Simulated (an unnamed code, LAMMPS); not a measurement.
# Charge trapping in glassy 81SiO2-7Na2O-7CaO-4ZnO (mol %) (78 atoms), part 2 of 4

Aim: add and remove one electron in glassy 81SiO2-7Na2O-7CaO-4ZnO (mol %) (78 atoms), with atoms held and relaxed, and read trapping energy and localisation.

unnamed code; Kohn-Sham DFT, RPBE, PAW (set soft_2), plane waves.

The cell: 22 Si, 4 Na, 2 Ca, 1 Zn and 49 O. The quench rate of 1000 K/ps far exceeds what a furnace or splat quench reaches. The starting topology of bonds comes from the classical model. The Brillouin zone is sampled at Γ only, in a cell whose shortest periodic width is 10 Å.

So far. Step 2 (Single point at the start): The r.m.s. force at the start is 1.5 eV/Å. Step 3 (Relaxation): The relaxation converged after 19 steps, 8.10 eV below its start, with a largest force component of 0.049 eV/Å.

## (4) Single point at the relaxed geometry

The electronic structure is read at the final geometry, in a run of its own.

Contents of input.yaml:

```yaml
crystal:
  lattice:
    - [10.12295, 0.0, 0.0]
    - [0.0, 10.12295, 0.0]
    - [0.0, 0.0, 10.12295]
  atoms:
    - { symbol: Si, position: [0.03997, 0.70163, 0.41995] }
    - { symbol: Si, position: [0.22218, 0.48377, 0.99614] }
    - { symbol: Si, position: [0.27579, 0.60458, 0.56061] }
    - { symbol: Si, position: [0.08209, 0.75169, 0.1118] }
    - { symbol: Si, position: [0.08084, 0.30376, 0.30795] }
    - { symbol: Si, position: [0.87462, 0.65743, 0.95638] }
    [... 66 atom lines left out ...]
    - { symbol: O, position: [0.11587, 0.99806, 0.764] }
    - { symbol: O, position: [0.57145, 0.5325, 0.79995] }
    - { symbol: O, position: [0.35696, 0.52268, 0.91884] }
    - { symbol: O, position: [0.68253, 0.11266, 0.97751] }
    - { symbol: O, position: [0.01986, 0.81543, 0.52577] }
    - { symbol: O, position: [0.59305, 0.00538, 0.23995] }
kpoints:
  mp_grid: { grid: [1, 1, 1] }
hamiltonian:
  xc: rpbe
scf:
  occupations: { method: fixed }
output:
  forces: true
  stress: true
  populations: true
  dos:
    method: { smearing: { sigma: 0.15 } }
    de: 0.1
    projected: { site_lists: { Ca: [Ca], Na: [Na], O: [O], Si: [Si], Zn: [Zn] } }
  eigenvalues: true
  write_density: true
  write_potential: true
  volumetric_format: npy
```

Started as:

```console
dft run input.yaml --threads 4 --pin off --max-ram 8192MiB --backend cpu --events-out ev --progress --plain --runs-dir out
```

Numbers of over 12 decimals in the logs are rounded to 6 here.

The program printed:

```text
[...]
Crystal: 78 atoms, lattice volume = 1037.340 Å³
Basis set: ecut = 420 eV, 20341 PW (Γ), exchange–correlation on 144×144×144 points (8 copies of the dense FFT grid, shifted against one another)
Bands: 303, of which v1, the nominal top of the filled ones, is band 225 counted from 1 (224 counted from 0)
Symmetry: 1 space group operations
[...]
k-points: 1
[...]
SCF iter   1: F=—  HF=-54949.266141 eV  |F-HF|=—  |Δ(HF+E_count)|=         —  Δρ=4.19e-3  dr2=2.23e-1  ethr=1.77e-3  ⟨swp⟩=4.0  Hψ=1192  notcnv=0  defer=76
[...]
SCF iter  10: F=-54949.237257 eV  HF=-54949.237257 eV  |F-HF|=9.49e-9  |Δ(HF+E_count)|=   6.29e-8  Δρ=1.27e-6  dr2=1.56e-8  ethr=2.22e-11  ⟨swp⟩=20.0  Hψ=2892  notcnv=0
SCF 1 converged in 10 iterations: F = -54949.237257 eV  dr2 = 1.56e-8
[...]
SCF converged after 10 iterations
Free energy (F): -54949.237257 eV
[...]
Internal energy: -54949.237257 eV  (E = F + TS)
E sigma→0 (E₀):  -54949.237257 eV
Fermi energy:    4.357072 eV
[...]
--- Forces (eV/Å), atoms counted from 1 ---
  atom   1  Si     0.00033249     0.00747846     0.00762950
  atom   2  Si    -0.02007450    -0.00363422     0.00557968
  atom   3  Si     0.00782708     0.00963889     0.00380135
  atom   4  Si     0.00095172     0.00694238     0.01330296
  atom   5  Si     0.00989578     0.00723875     0.00604426
  atom   6  Si    -0.00553888    -0.02406557    -0.00053230
  atom   7  Si     0.00419285    -0.00358879     0.00420788
  atom   8  Si    -0.02223364    -0.00625020    -0.00401911
  atom   9  Si    -0.00641968    -0.00478169    -0.00827257
  atom  10  Si    -0.00406251    -0.00428037     0.00941245
  atom  11  Si     0.00449859     0.00194086     0.00559084
  atom  12  Si     0.00081401     0.01474027    -0.01237954
  atom  13  Si    -0.00279356     0.00130774     0.00042337
  atom  14  Si     0.01109759     0.00857343    -0.00681352
[...]
atom  77  O      0.00956609    -0.00880581    -0.00631818
  atom  78  O      0.00033273     0.00944802    -0.00130594
  max |Σ_I F_I| component: 9.77e-5 eV/Å
--- Stress (GPa, compression-positive) ---
        4.962887       1.994384       0.065946
        1.994383      -0.230905       0.635195
        0.065948       0.635196       1.584724
  P = ⅓ Tr σ = 2.1056 GPa (21.056 kbar)
--- Band table (eV) ---
[...]
--- Löwdin populations: 78 sites ---
  site symbol       q [e]
     0     Si      2.2941
     1     Si      2.2225
     2     Si      2.2273
[...]
77      O      6.8152
  spilling = 0.012389 (of n_electrons = 450.000000)
```

The job ended after 8.9 s (4 threads of Intel Xeon Platinum 8488C (Sapphire Rapids), shared host; peak memory 1.4 GiB; 32 s of CPU time).

Numbers from this run:

```yaml
free_energy: -54949.2373 eV
free_energy_per_atom: -704.4774 eV/atom
scf_cycles: 10
pressure: 2.106 GPa
r_m_s_force_component: 0.0105 eV/Å
longest_force: 0.05426 eV/Å
fermi_energy: 4.357 eV
spacing_of_highest_filled_and_lowest_empty_level: 3.275 eV
spilling_of_the_projection: 0.01239
```

Löwdin charges by element and coordination (they lack the spilled electrons, 0.071 e an atom on average):

| element | coordination | atoms | mean charge (e) | spread | least | most |
| --- | --- | --- | --- | --- | --- | --- |
| Ca | all | 2 | 1.80 | 0.0041 | 1.79 | 1.80 |
| Ca | 3 | 1 | 1.80 | 0 | 1.80 | 1.80 |
| Ca | 7 | 1 | 1.79 | 0 | 1.79 | 1.79 |
| Na | all | 4 | 0.818 | 0.0051 | 0.812 | 0.826 |
| O | all | 49 | -0.835 | 0.0692 | -0.994 | -0.768 |
| O | 2 | 22 | -0.814 | 0.0595 | -0.975 | -0.768 |
| O | 3 | 27 | -0.852 | 0.0719 | -0.994 | -0.789 |
| Si | all | 22 | 1.73 | 0.0337 | 1.67 | 1.78 |
| Zn | all | 1 | 1.50 | 0 | 1.50 | 1.50 |

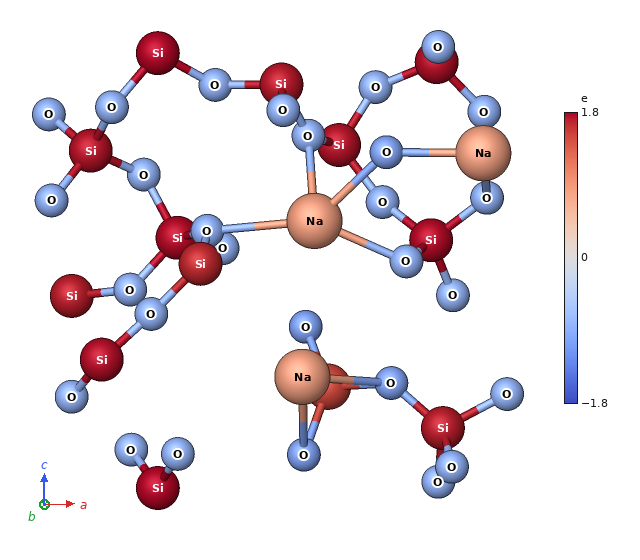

Atoms coloured by Löwdin charge. Drawn is a slice 5 Å thick, seen along the normal of the ac plane.

Density of states as counts of states in windows of 1 eV (from the Fermi level), total and the larger projections:

| from (eV) | to (eV) | total | O p | Si p |
| --- | --- | --- | --- | --- |
| -10 | -9 | 12.2 | 8.1 | 0.8 |
| -9 | -8 | 13.0 | 9.0 | 1.4 |
| -8 | -7 | 18.9 | 13.9 | 3.1 |
| -7 | -6 | 26.4 | 19.6 | 4.7 |
| -6 | -5 | 28.1 | 17.4 | 2.7 |
| -5 | -4 | 45.2 | 37.6 | 3.0 |
| -4 | -3 | 55.7 | 50.3 | 2.2 |
| -3 | -2 | 48.9 | 45.8 | 1.0 |
| -2 | -1 | 30.9 | 28.9 | 0.6 |
| -1 | 0 | 18.0 | 16.8 | 0.6 |
| 0 | 1 | 1.5 | 1.4 | 0.1 |
| 1 | 3 | 0.0 | 0.0 | 0.0 |
| 3 | 4 | 2.0 | 0.1 | 0.1 |
| 4 | 5 | 4.2 | 0.5 | 0.7 |

With fixed occupations the program's Fermi level is the highest filled level; weight inside the gap is the broadening of levels at its edges.

Between -26 and -10 eV lie 139 more states.

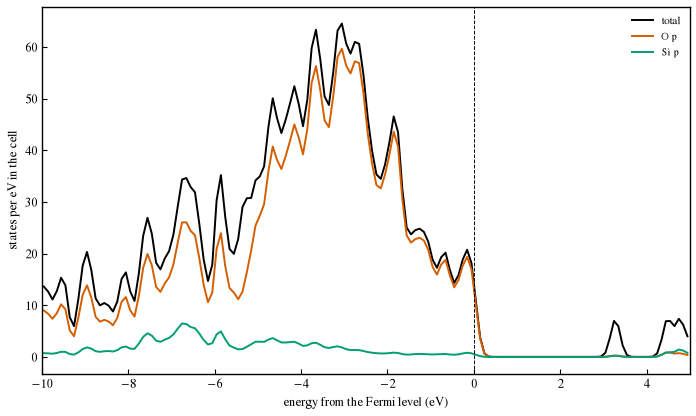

Total and projected density of states, with the broadening of the input.

The levels nearest the highest filled one (over half full), pooled over k-points and spins:

| level less the highest filled one (eV) | occupation |
| --- | --- |
| -0.573 | 2 |
| -0.402 | 2 |
| -0.277 | 2 |
| -0.174 | 2 |
| -0.100 | 2 |
| 0 | 2 |
| 3.27 | 0 |
| 4.48 | 0 |
| 4.78 | 0 |
| 5.14 | 0 |
| 5.23 | 0 |
| 5.42 | 0 |

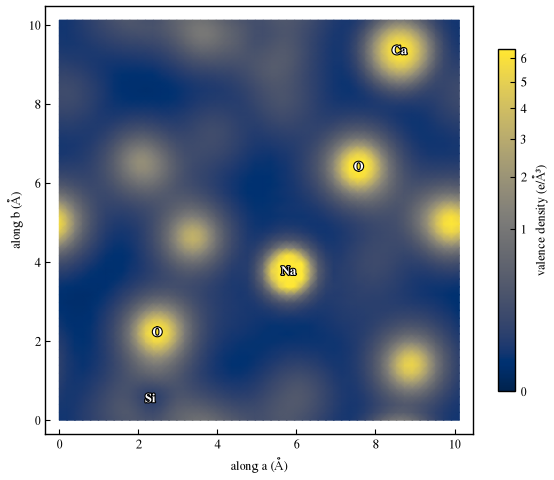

Valence density in the ab plane at fractional z = 0.637, with atoms of Si and Na and Ca and O within 0.2 Å of it. It is the smooth field of the valence electrons, not physical close to the nuclei. The colour scale is stretched toward low values.

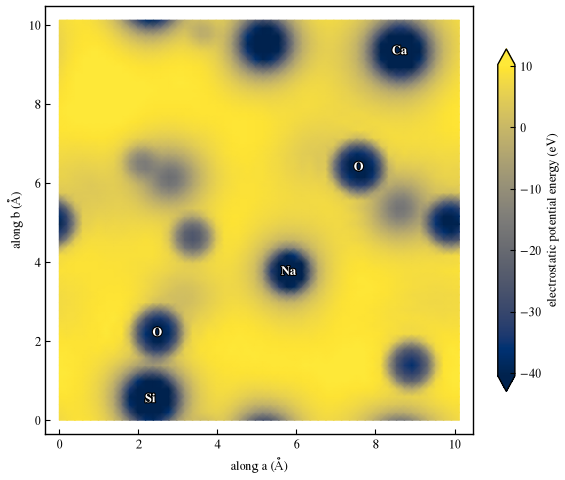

Electrostatic potential energy in the ab plane at fractional z = 0.637, with atoms of Si and Na and Ca and O within 0.2 Å of it. With pseudopotentials it is smooth inside the atoms' cores, unlike the true potential.

Filled and empty levels are parted by 3.27 eV (at Γ alone); a semilocal functional tends to put such gaps too low. In a disordered cell it changes from sample to sample, and tail or defect levels can set it. Mean Löwdin charges: Ca +1.80, Na +0.82, O -0.83, Si +1.73, Zn +1.50 e (they miss 1.2 % of the electrons, so they add up to more than the cell's charge).

## (5) An extra electron, atoms held

The electron count changes by one with the atoms held: a vertical process, on a uniform background, with spin and a narrow Fermi–Dirac smearing. Its energy against the neutral cell hangs on the program's zero of potential.

Contents of input.yaml:

```yaml
crystal:
  lattice:
    - [10.12295, 0.0, 0.0]
    - [0.0, 10.12295, 0.0]
    - [0.0, 0.0, 10.12295]
  atoms:
    [... the 78 atom lines of step 4 ...]
total_charge: -1
kpoints:
  mp_grid: { grid: [1, 1, 1] }
hamiltonian:
  xc: rpbe
scf:
  occupations: { method: fermi_dirac, width: 0.01 }
  lower_state_search: "off"
output:
  forces: true
  stress: true
  populations: intrinsic
  dos:
    method: { smearing: { sigma: 0.15 } }
    de: 0.1
    projected: { site_lists: { Ca: [Ca], Na: [Na], O: [O], Si: [Si], Zn: [Zn] } }
  eigenvalues: true
  write_density: true
  write_potential: true
  volumetric_format: npy
magnetization:
  spin_polarized: true
  initial_magnetization: 1
```

The program printed:

```text
[...]
Crystal: 78 atoms, lattice volume = 1037.340 Å³
Basis set: ecut = 420 eV, 20341 PW (Γ), exchange–correlation on 144×144×144 points (8 copies of the dense FFT grid, shifted against one another)
Bands: 304, of which v1, the nominal top of the filled ones, is band 226 counted from 1 (225 counted from 0)
Symmetry: 1 space group operations
[...]
k-points: 1
[...]
Starting moments: Σ|m| = 1 μB on 78 of 78 sites
[...]
SCF iter   1: F=—  HF=-54987.540250 eV  |F-HF|=—  |Δ(HF+E_count)|=         —  Δρ=5.46e-2 (↑5.46e-2 ↓5.37e-2)  dr2=1.50e2  dr2_m=2.19e-1  M=1.000 μB ∫|m|=1.047 μB  β_m=1.00  ethr=3.10e-3  ⟨swp⟩=9.0  Hψ=2904  notcnv=0  defer=128
[...]
spin=Collinear: Resta preconditioning applied to the charge; magnetization (m = ρ↑ − ρ↓) channel mixes plain (no charge-response kernel on spin).
SCF iter   2: F=—  HF=-54954.615253 eV  |F-HF|=—  |Δ(HF+E_count)|=         —  Δρ=2.90e-2 (↑2.89e-2 ↓2.90e-2)  dr2=5.11e1  dr2_m=1.27e-2  M=1.000 μB ∫|m|=1.041 μB  β_m=0.30  ethr=3.10e-3  ⟨swp⟩=3.0  Hψ=1163  notcnv=0  defer=147
[...]
SCF iter   8: F=—  HF=-54941.605759 eV  |F-HF|=—  |Δ(HF+E_count)|=   1.58e-2  Δρ=8.42e-4 (↑8.09e-4 ↓8.42e-4)  dr2=4.10e-3  dr2_m=5.23e-3  M=0.923 μB ∫|m|=0.967 μB  β_m=0.30  ethr=3.38e-6  ⟨swp⟩=3.5  Hψ=941  notcnv=0  defer=142
[...]
spin-set hold released at iteration 8 (site moments contracting): the magnetisation degrees of freedom join the quasi-Newton model from the next iteration; the mixer history was flushed
SCF iter   9: F=—  HF=-54941.611438 eV  |F-HF|=—  |Δ(HF+E_count)|=   5.68e-3  Δρ=5.98e-4 (↑5.89e-4 ↓5.98e-4)  dr2=2.33e-3  dr2_m=2.73e-3  M=0.933 μB ∫|m|=0.978 μB  β_m=0.65  ethr=9.10e-7  ⟨swp⟩=3.0  Hψ=935  notcnv=0  defer=142
[...]
SCF iter  17: F=-54941.621854 eV  HF=-54941.621854 eV  |F-HF|=4.19e-9  |Δ(HF+E_count)|=   9.76e-8  Δρ=4.29e-7 (↑4.29e-7 ↓4.00e-7)  dr2=7.89e-9  dr2_m=1.87e-10  M=0.951 μB ∫|m|=1.006 μB  ethr=1.23e-11  ⟨swp⟩=6.5  Hψ=3468  notcnv=0
SCF 1 converged in 17 iterations: F = -54941.621854 eV  dr2 = 7.89e-9
[...]
SCF converged after 17 iterations
Magnetization: 0.9509 μB (225.9754 up, 225.0246 down)
Absolute magnetization: 1.0096 μB (∫|ρ↑−ρ↓|, with the PAW one-centre terms)
[...]
Per-site moments (μB) at R_I (Å): [(0.00222525, 0.654306), (0.0045356, 0.668831), (0.00128489, 0.665748), (0.00556203, 0.678526), (0.00131729, 0.661617), [...]
Free energy (F): -54941.621854 eV
[...]
Internal energy: -54941.619548 eV  (E = F + TS)
E sigma→0 (E₀):  -54941.620701 eV
Entropy (-TS):   -0.002306 eV (-0.030 meV/atom)
Fermi energy:    7.627930 eV
[...]
--- Forces (eV/Å), atoms counted from 1 ---
  atom   1  Si    -0.08870738    -0.04407127    -0.07859086
  atom   2  Si    -0.03133422     0.04259977     0.09611576
  atom   3  Si     0.05153678     0.06596365     0.02471686
  atom   4  Si     0.08249008     0.02196348    -0.01381585
  atom   5  Si     0.00208685     0.12493866    -0.10904813
  atom   6  Si    -0.17137134    -0.01616239     0.07847157
  atom   7  Si    -0.11959751     0.10183467     0.01819184
  atom   8  Si    -0.06023803    -0.01727115     0.06496805
  atom   9  Si    -0.01848437    -0.06026544    -0.01619284
  atom  10  Si     0.03336257     0.03202737    -0.05626589
  atom  11  Si    -0.08413870    -0.10087774    -0.01790546
  atom  12  Si     0.08430480     0.11678930    -0.07365480
  atom  13  Si     0.01702989     0.05274185     0.00464163
  atom  14  Si    -0.00191938    -0.15173435     0.03623056
[...]
atom  77  O      0.04111439     0.04774686     0.01496797
  atom  78  O      0.02534504     0.05450003     0.00427359
  max |Σ_I F_I| component: 4.68e-5 eV/Å
--- Stress (GPa, compression-positive) ---
        5.317029       1.840096       0.065195
        1.840095       0.494004       0.733464
        0.065196       0.733466       2.210147
  P = ⅓ Tr σ = 2.6737 GPa (26.737 kbar)
--- Band table (eV) ---
[...]
--- intrinsic populations: 78 sites ---
  site symbol       q [e]    m [muB]
     0     Si      2.3289     0.0123
     1     Si      2.2652     0.0251
     2     Si      2.2572     0.0080
[...]
77      O      6.9165     0.0025
  spilling = -0.000000 (of n_electrons = 451.000000)
```

Wall time 26 s (4 threads); peak memory 2.1 GiB.

An extra electron, atoms held: the energy stands 7.62 eV above that of the reference, with a moment of 0.95 μB.

The levels nearest the highest filled one (over half full), pooled over k-points and spins:

| level less the highest filled one (eV) | occupation |
| --- | --- |
| -3.40 | 1 |
| -3.28 | 1 |
| -3.28 | 1 |
| 0 | 0.975 |
| 0.0736 | 0.025 |
| 1.26 | 0 |
| 1.39 | 0 |
| 1.48 | 0 |

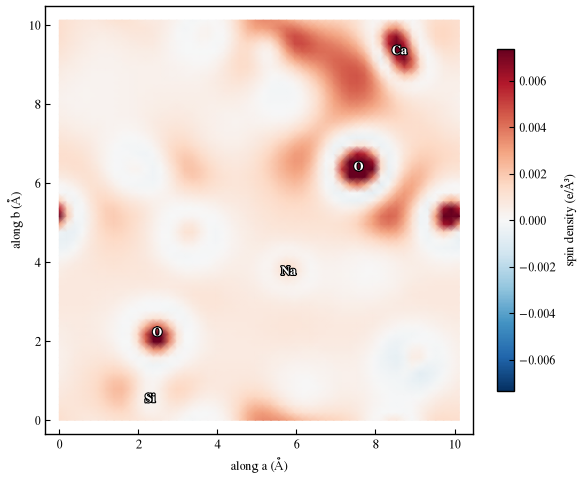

Spin density in the ab plane at fractional z = 0.637, with atoms of Si and Na and Ca and O within 0.2 Å of it.

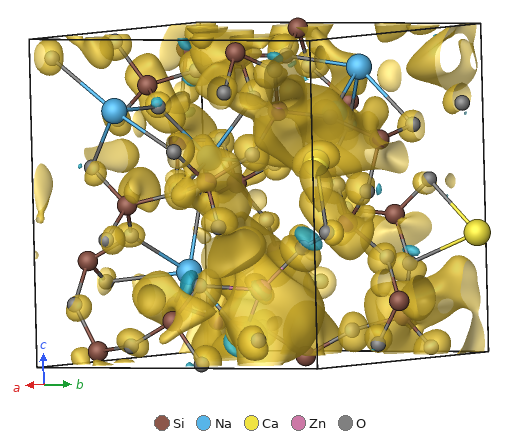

Surfaces of spin density = ±0.0016 e/Å³, which hold about 50 % of the integral of its size. The two colours are the two signs. Bonds to atoms that aren't drawn are left out.

(Continued in part 3 of 4.)

[Logs are printed without paths, hosts, clocks, repeated set-up lines and the standing remarks that a program may print on its own settings, such as how far it seeks lower states.]

[Hosts, paths, dates, database ids (printed as entryN), source tags and the programs' standing remarks are cut or masked in the printed files.]
